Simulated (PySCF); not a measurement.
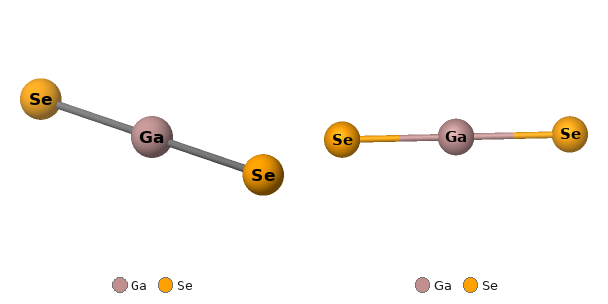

Two views of one molecule.

Charge −1, singlet. The geometry was computed by an optimisation with B3LYP/def2-SVPD.

> Give the formula.

GaSe2(-), 3 atoms: 1 gallium and 2 selenium.

> Give the symmetry (Schoenflies symbol).

D∞h.

The parts below concern this one geometry. Atoms keep their numbers from picture to picture.

Vibrations

Harmonic vibrations computed with RKS-based B3LYP, Ga def2-SVPD, Se def2-SVPD; non-relativistic; density fitting (PySCF 2.14.0) at a stationary point of the same level.

> List the wavenumbers.

4 modes: 99, 99, 236, 423 cm⁻¹.

Thermal motion

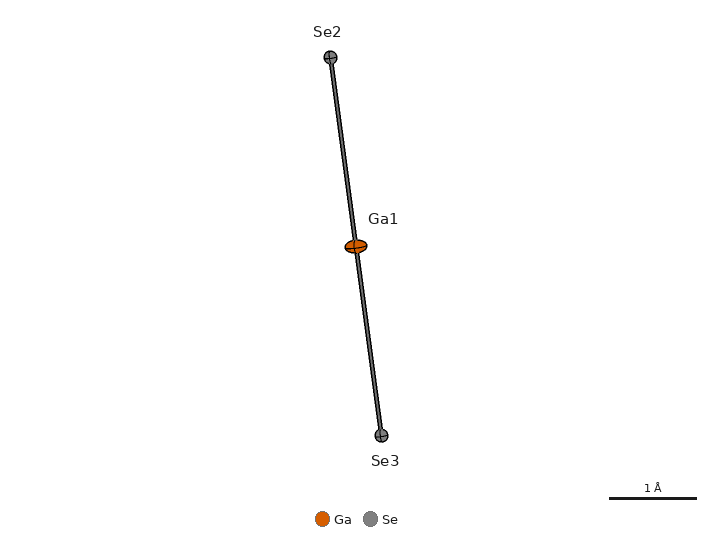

Displacement ellipsoids at the 50 % level, enlarged 2 times, from the internal vibrations of the free molecule (harmonic, no overall translation or rotation; no half-axis is drawn under 0.075 Å). Vibrations computed with RKS-based B3LYP, Ga def2-SVPD, Se def2-SVPD; non-relativistic; density fitting (PySCF 2.14.0). Temperature: 0 K (zero-point motion alone).

List U_eq and the three principal root-mean-square amplitudes for each kind of atom.

```csv
atom,U_eq (Å²),rms amplitudes (Å)
Ga1,0.0013,"0.020, 0.041, 0.041"
"Se2, Se3",0.00039,"0.018, 0.018, 0.023"
```

Charges

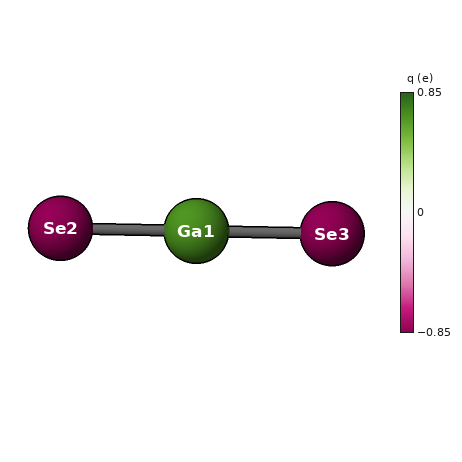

Atoms are coloured by their atomic polar tensor charges. Properties computed with RKS-based B3LYP, Ga def2-SVPD, Se def2-SVPD; non-relativistic; density fitting (PySCF 2.14.0).

List the atomic polar tensor charges.

```
atom  value (e)
 Ga1       0.68
 Se2      −0.84
 Se3      −0.84
```

The PySCF run behind this (3 atoms in its input) took 15 s on 4 threads (processor not recorded).
